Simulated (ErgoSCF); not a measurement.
# One shape, several levels: AlHSF (SMILES [F][Al][SH])

Aim: a comparison of 4 runs (UHF/STO-3G, UHF/def2-SVP, UPBE/cc-pVDZ, UPBE0/def2-SVP) of AlHSF. 

The calculation is run with ErgoSCF 3.8.

1 further run of the same task is left out (it didn't finish).

### 1 The structure to begin with

AlHSF: 4 atoms, total charge 0, spin state doublet. SMILES: `[F][Al][SH]`. The shape comes from GFN2-xTB, which is rough for such elements, and wasn't checked as a minimum.

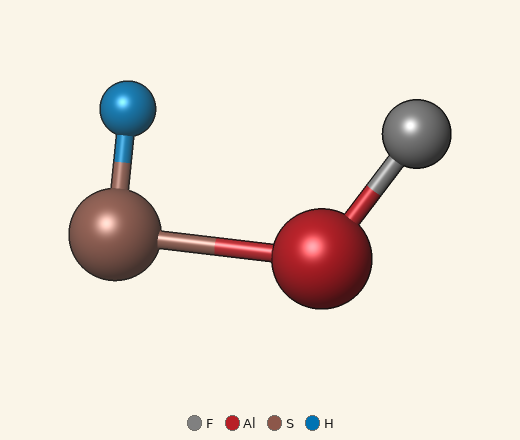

Viewed from a chosen angle; fluorine grey, aluminium red, sulfur brown, hydrogen blue.

### 2 The energy at UHF/STO-3G (run 1)

Contents of input.ego:

```
# AlFHS
set_nthreads("env")
spin_polarization = 1
scf.max_number_of_iterations = 120
scf.use_diagonalization = 1
tmpdir = "."
basis = "STO-3G"
scf.output_mulliken_pop = 1
molecule_inline
F   -3.21106043  -0.56582180   1.55579262
Al  -1.17359551   1.66492430   0.72648631
S    2.47206413   0.67374406  -1.18516064
H    1.91257291  -1.77284656  -1.09713719
EOF
run "HF"
```

The basis set STO-3G is read from a file made from the Basis Set Exchange's data (not shown).

Run with:

```sh
$ ergo input.ego
```

Output:

```text
[...]
INSC SCF_general constructor, number of basis functions: 24
[...]
INSC Energy   1 =       -680.10622584727
[...]
INDE E_LUMO =          0.24480305296
[...]
INSC Energy  14 =       -730.81875856662  ( diff     -0.000000000010232 )
[...]
RESC CONVERGED after  14 iterations.
RESC FINAL ENERGY:       -730.81875856662
RESC FINAL <S2> =          0.75940311313
[...]
INSC SCF: dipole_moment_x [atomic units] =      -0.53390298
INSC SCF: dipole_moment_y [atomic units] =       0.63137389
INSC SCF: dipole_moment_z [atomic units] =       0.32312064
[...]
```

Run time: 2.3 s. Hardware: 1 thread of Arm Neoverse V1, shared host; peak memory 0.26 GiB.

### 3 A single-point energy at UHF/def2-SVP (run 2)

Contents of mol.xyz:

```xyz
4

F     -1.699220    -0.299420     0.823290
Al    -0.621040     0.881040     0.384440
S      1.308160     0.356530    -0.627160
H      1.012090    -0.938150    -0.580580
```

Contents of input.ego:

```
set_nthreads(1)
scf.output_mulliken_pop = 1
scf.max_number_of_iterations = 120
scf.use_diagonalization = 1
tmpdir = "."
basis = "def2-SVP"
spin_polarization = 1
molecule "mol.xyz"
run "HF"
```

The basis set def2-SVP is read from a file made from the Basis Set Exchange's data (not shown).

Run with:

```sh
$ ergo < input.ego
```

Output:

```text
[...]
INSC SCF_general constructor, number of basis functions: 55
[...]
INSC Energy   1 =       -392.81998519635
[...]
INDE E_LUMO =          0.01428776671
[...]
INSC Energy  22 =       -739.27528634753  ( diff     -0.000000000000909 )
[...]
RESC CONVERGED after  22 iterations.
RESC FINAL ENERGY:       -739.27528634753
RESC FINAL <S2> =          0.75417907102
[...]
INSC SCF: dipole_moment_x [atomic units] =      -0.06438121
INSC SCF: dipole_moment_y [atomic units] =       0.31458915
INSC SCF: dipole_moment_z [atomic units] =       0.06252574
[...]
```

Run time: 18 s. Hardware: 1 thread of Arm Neoverse V1, shared host; peak memory 0.26 GiB.

### 4 The energy at UPBE/cc-pVDZ (run 3)

Contents of input.ego:

```
set_nthreads("env")
basis = "cc-pVDZ"
scf.max_number_of_iterations = 120
XC.radint = 1e-11
XC.angint = 41
charge = 0
scf.use_diagonalization = 1
tmpdir = "."
spin_polarization = 1
scf.output_mulliken_pop = 1
XC.sparse_mode = 0
molecule_inline Angstrom
F       -1.699220      -0.299420       0.823290
Al      -0.621040       0.881040       0.384440
S        1.308160       0.356530      -0.627160
H        1.012090      -0.938150      -0.580580
EOF
run "PBE"
```

The basis set cc-pVDZ is read from a file made from the Basis Set Exchange's data (not shown).

Run with:

```sh
$ ergo input.ego
```

Output:

```text
[...]
INDF Weighted mixed functional:
[...]
INSC Energy   1 =       -382.60052573073
[...]
INDE E_LUMO =         -0.13926836768
[...]
INSC Energy  22 =       -740.73578411739  ( diff     -0.000000000009322 )
[...]
RESC CONVERGED after  22 iterations.
RESC FINAL ENERGY:       -740.73578411739
RESC FINAL <S2> =          0.75210769393
[...]
INSC SCF: dipole_moment_x [atomic units] =       0.06839825
INSC SCF: dipole_moment_y [atomic units] =       0.14628702
INSC SCF: dipole_moment_z [atomic units] =      -0.01906842
[...]
```

Run time: 34 s. Hardware: 1 thread of Arm Neoverse V1, shared host; peak memory 0.26 GiB.

### 5 The energy at UPBE0/def2-SVP (run 4)

Contents of ergo.in:

```
set_nthreads(1)
molecule_inline Angstrom
F  -1.699220 -0.299420 0.823290
Al -0.621040 0.881040 0.384440
S  1.308160 0.356530 -0.627160
H  1.012090 -0.938150 -0.580580
EOF
tmpdir = "."
scf.max_number_of_iterations = 120
XC.radint = 1e-11
scf.output_mulliken_pop = 1
scf.use_diagonalization = 1
XC.angint = 41
basis = "def2-SVP"
spin_polarization = 1
XC.sparse_mode = 0
run "PBE0"
```

The basis set def2-SVP is read from a file made from the Basis Set Exchange's data (not shown).

Run with:

```sh
$ ergo < ergo.in
```

Output:

```text
[...]
INDF Weighted mixed functional:
[...]
INSC Energy   1 =       -401.79842091982
[...]
INDE E_LUMO =         -0.10955118017
[...]
INSC Energy  19 =       -740.50851815974  ( diff     -0.000000000000341 )
[...]
RESC CONVERGED after  19 iterations.
RESC FINAL ENERGY:       -740.50851815974
RESC FINAL <S2> =          0.75226847587
[...]
INSC SCF: dipole_moment_x [atomic units] =      -0.01637444
INSC SCF: dipole_moment_y [atomic units] =       0.17803557
INSC SCF: dipole_moment_z [atomic units] =       0.02654123
[...]
```

It took 22 s on 1 thread of Arm Neoverse V1, shared host; peak memory 0.26 GiB.

### 6 All runs side by side

```csv
run,level,integration grid,radint,energy (Eh),dipole moment (D),⟨S²⟩,wall time
1,UHF/STO-3G,–,–,-730.818759,2.26,0.759,2.3 s
2,UHF/def2-SVP,–,–,-739.275286,0.83,0.754,18 s
3,UPBE/cc-pVDZ,Turbo,1e-11,-740.735784,0.41,0.752,34 s
4,UPBE0/def2-SVP,Turbo,1e-11,-740.508518,0.46,0.752,22 s
```

### 7 Outcome

| quantity | value |
| --- | --- |
| run 4: total energy | -740.50852 Eh |
| run 4: dipole moment | 0.46 D |
| run 4: ⟨S²⟩ | 0.752 |

**Reading.** The dipole moment (its size) runs from 0.41 D (UPBE/cc-pVDZ) to 2.26 D (UHF/STO-3G). The two ends differ in method and basis. Totals of different functionals can't be ranked against each other. In run 1 the basis is minimal, so the values are rough. All runs together took 76 s, the longest 34 s.
